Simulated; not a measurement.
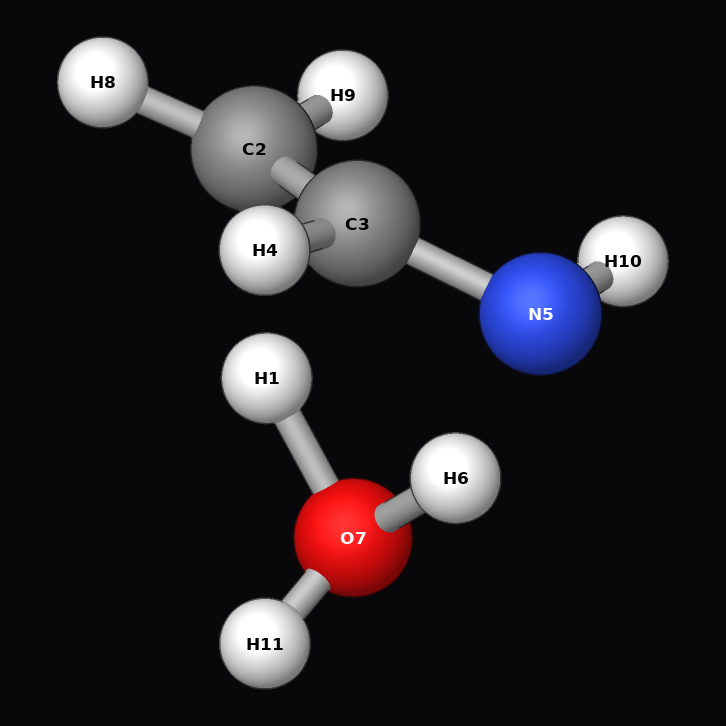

The questions are on Mulliken charges. Computed geometry: PBE0-D4/def2-TZVP saddle-point search. Method: RKS PBE0-D4/def2-TZVP.

Which atom carries the highest charge (most positive or least negative)?

H6, H11 (0.34 e).

And the lowest?

O7 (−0.55 e).

List the Mulliken charges.

```json
{"atom": "H1", "value (e)": "0.33"}
{"atom": "C2", "value (e)": "−0.47"}
{"atom": "C3", "value (e)": "−0.10"}
{"atom": "H4", "value (e)": "0.11"}
{"atom": "N5", "value (e)": "−0.49"}
{"atom": "H6", "value (e)": "0.34"}
{"atom": "O7", "value (e)": "−0.55"}
{"atom": "H8", "value (e)": "0.13"}
{"atom": "H9", "value (e)": "0.15"}
{"atom": "H10", "value (e)": "0.21"}
{"atom": "H11", "value (e)": "0.34"}
```

Mulliken values depend strongly on the basis set and can even reverse the polarity of a bond.

The run behind this (11 atoms in its input) took 61 s of wall time on 4 threads (processor not recorded). The program was a development build.
